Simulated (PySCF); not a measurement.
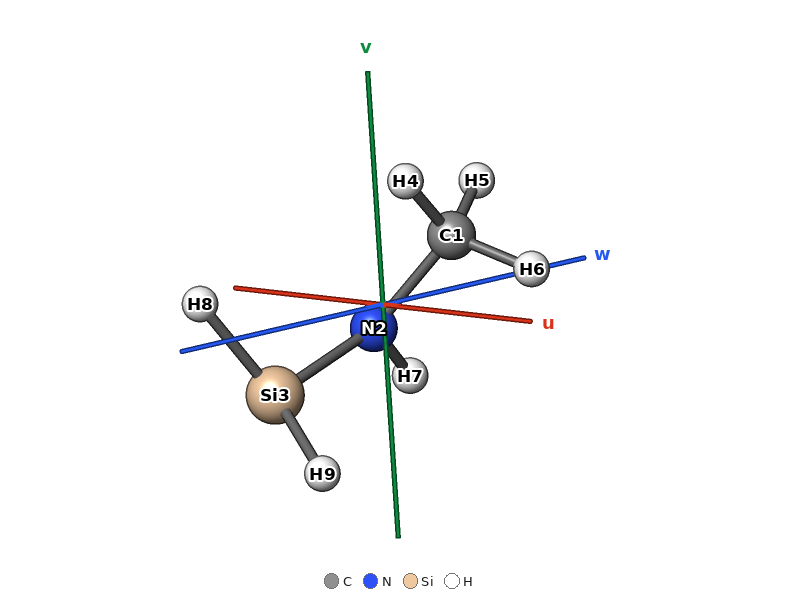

The lines u, v and w are the principal axes of the g tensor. State: neutral, doublet. The computed structure is the end point of a GFN2-xTB optimisation. No frequency run is at hand to confirm it as a minimum. Level of theory: UKS B3LYP, pcH-1 on C H N Si, non-relativistic, mean-field spin-orbit, GIAO (PySCF 2.14.0).

Question. Along which axis does g lie farthest from the free-electron value?

Answer. Along w: the shift is 1892 ppm.

Give the principal values and shifts.

| axis | g | shift (ppm) |
| --- | --- | --- |
| u | 2.00203 | −294 |
| v | 2.00236 | 42 |
| w | 2.00421 | 1892 |

The geometry is semi-empirical. Around Si such bond lengths and angles can be off by a tenth of an ångström or more and by several degrees, and values that hang on the shape move with them.

The PySCF run behind this (9 atoms in its input) took 11 s (wall time) on one thread of Arm Neoverse V1, with a peak memory of 0.48 GiB. The host was shared with other jobs, which can slow a run.
